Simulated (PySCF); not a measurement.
# C7H16O2: NMR shielding calculation

- system: C7H16O2
- method: GIAO mPW1PW91/pcSseg-1 NMR shielding, non-relativistic, IEF-PCM cyclohexane (PySCF 2.14.0)

The geometry comes from this level: GFN2-xTB. Figures and captions count atoms from 1; the log counts them from 0 in places.

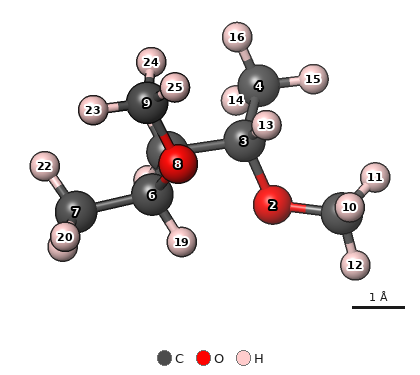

Figure 1. The structure (ball-and-stick view, seen at a tilt; atoms are numbered from 1 in the order of the input).

## Results in brief

```tsv
quantity	value
outcome	converged
total energy	−426.653470 hartree
HOMO	−7.20 eV
LUMO	1.54 eV
dipole moment	1.52 D
isotropic shielding, C	110.0 to 166.5 ppm
isotropic shielding, O	297.6 to 310.5 ppm
isotropic shielding, H	27.6 to 31.1 ppm
hardware	1 CPU thread, shared host
wall time	49 s
peak memory	1.4 GiB
```

## Input
```
{"job": {"xc": "mPW1PW91", "basis": "pcSseg-1", "solvent": "cyclohexane", "kind": "nmr", "pop": false}, "charge": 0, "multiplicity": 1}
C      2.692722     0.774909     1.281211
O      1.748043    -0.235806     1.053420
C      1.145009    -0.207607    -0.231708
C      2.002978    -0.935276    -1.269774
C     -0.229822    -0.866490    -0.088504
C     -1.202920     0.030840     0.691478
C     -2.521681    -0.698114     0.956610
O     -1.380947     1.305163     0.090769
C     -2.053470     1.344213    -1.144175
H      2.249547     1.769340     1.143402
H      3.564713     0.683759     0.622414
H      3.016833     0.663993     2.314666
H      1.005260     0.840188    -0.541388
H      2.124264    -1.976197    -0.980103
H      2.986967    -0.478144    -1.341447
H      1.530501    -0.889328    -2.247401
H     -0.106514    -1.800208     0.459552
H     -0.633254    -1.095408    -1.075461
H     -0.733570     0.282041     1.649296
H     -3.238583    -0.015997     1.407577
H     -2.347528    -1.523261     1.640777
H     -2.941849    -1.097237     0.035942
H     -3.087672     0.995005    -1.060213
H     -1.540371     0.761621    -1.916743
H     -2.059590     2.392144    -1.441061
```

The first line tells a small driver script what to run in PySCF; the rest is the geometry in Å.

Launch command:
```bash
OMP_NUM_THREADS=1 python <driver script> task.json out
```

## Output
```
coarse grid: 19696 points
cycle   1  E = -426.4497610585  dE =  8.771e-01  |g| = 7.885e-01  |ddm| = 4.127e+00
cycle   2  E = -426.3536183142  dE =  9.614e-02  |g| = 1.089e+00  |ddm| = 1.596e+00
cycle   3  E = -426.5699184342  dE = -2.163e-01  |g| = 1.152e-01  |ddm| = 1.024e+00
cycle   4  E = -426.5722310279  dE = -2.313e-03  |g| = 3.826e-02  |ddm| = 9.363e-02
cycle   5  E = -426.5725662847  dE = -3.353e-04  |g| = 5.386e-03  |ddm| = 3.237e-02
cycle   6  E = -426.5725720711  dE = -5.786e-06  |g| = 1.059e-03  |ddm| = 5.204e-03
final grid: 186824 points
cycle   7  E = -426.6534448658  dE = -7.476e-05  |g| = 1.115e-02  |ddm| = 3.565e-02
cycle   8  E = -426.6534241753  dE =  2.069e-05  |g| = 1.562e-02  |ddm| = 1.773e-02
cycle   9  E = -426.6534696327  dE = -4.546e-05  |g| = 1.376e-03  |ddm| = 1.033e-02
cycle  10  E = -426.6534700308  dE = -3.981e-07  |g| = 1.718e-04  |ddm| = 1.357e-03
cycle  11  E = -426.6534700373  dE = -6.504e-09  |g| = 4.665e-05  |ddm| = 2.252e-04
cycle  12  E = -426.6534700377  dE = -4.333e-10  |g| = 1.813e-05  |ddm| = 5.488e-05
```

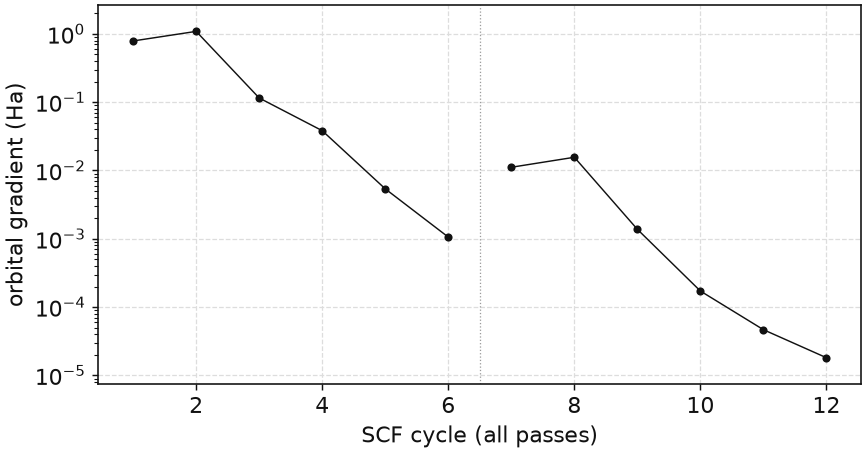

Figure 2. Convergence of the self-consistent field: orbital gradient against the SCF cycle. The dotted line marks the change from a coarse to the final integration grid. The first 6 cycles use a coarse grid, the final grid takes over at cycle 7, and the field converges after 12 cycles in all.

```
converged SCF energy = -426.6534700377

GIAO shielding tensors (ppm)
atom      isotropic    diamagn.    paramagn.     s11        s22        s33       span
  0 C      126.938     243.840    -116.901     90.466    107.240    183.110     92.644
  1 O      297.591     401.021    -103.430    263.097    277.367    352.310     89.214
  2 C      109.994     248.150    -138.156     85.506     88.104    156.373     70.867
  3 C      166.499     248.218     -81.720    146.893    165.613    186.990     40.097
  4 C      143.301     253.702    -110.401    120.191    130.782    178.930     58.739
  5 C      113.935     245.013    -131.078     82.202    104.157    155.446     73.244
  6 C      165.778     248.773     -82.995    145.053    163.773    188.507     43.454
  7 O      310.460     399.754     -89.294    273.971    298.677    358.732     84.761
  8 C      137.567     245.392    -107.825    111.980    118.240    182.481     70.501
  9 H       28.521      30.746      -2.225     24.007     26.909     34.647     10.640
 10 H       28.117      29.262      -1.145     23.590     26.003     34.758     11.168
 11 H       27.971      28.722      -0.751     23.850     25.136     34.926     11.076
 12 H       28.308      35.675      -7.368     25.477     27.912     31.534      6.057
 13 H       30.897      30.687       0.209     27.257     28.957     36.476      9.219
 14 H       29.984      30.429      -0.445     24.933     28.800     36.218     11.286
 15 H       31.052      31.016       0.037     26.531     29.387     37.240     10.709
 16 H       30.695      35.159      -4.464     26.339     31.674     34.071      7.732
 17 H       30.074      35.562      -5.488     26.195     31.374     32.654      6.459
 18 H       27.589      33.732      -6.143     24.536     27.150     31.081      6.545
 19 H       30.494      29.434       1.061     26.324     27.605     37.555     11.231
 20 H       30.790      30.025       0.766     26.463     28.930     36.978     10.515
 21 H       30.405      31.177      -0.772     27.055     29.130     35.030      7.975
 22 H       28.526      29.756      -1.230     23.904     26.864     34.809     10.905
 23 H       28.676      32.186      -3.510     23.791     28.040     34.196     10.405
 24 H       28.329      29.494      -1.165     24.254     25.646     35.086     10.832
```

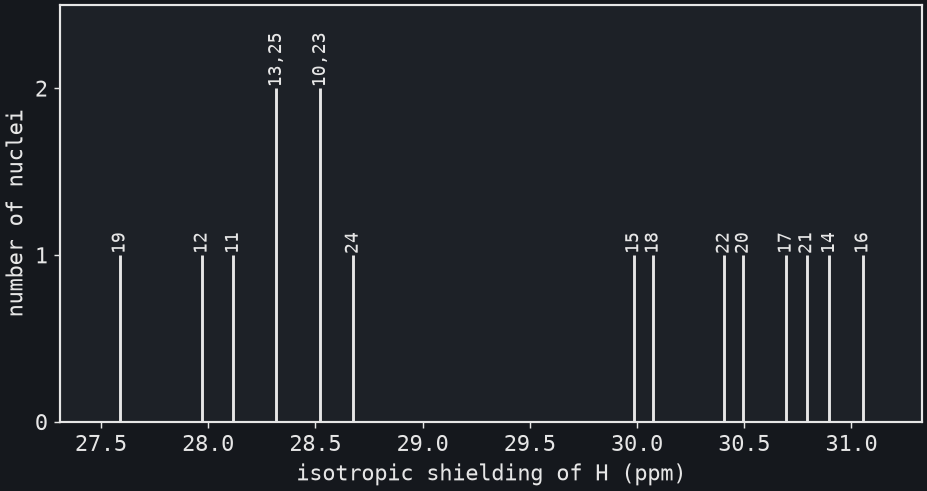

Figure 3. Isotropic shieldings of the hydrogen nuclei in this fixed geometry, labelled by atom number; shielding grows to the right, so chemical shift grows to the left. The least shielded is H19 (27.6 ppm), the most shielded H16 (31.1 ppm).

Hardware: one thread of Intel Xeon Platinum 8488C. The machine was shared with other jobs.
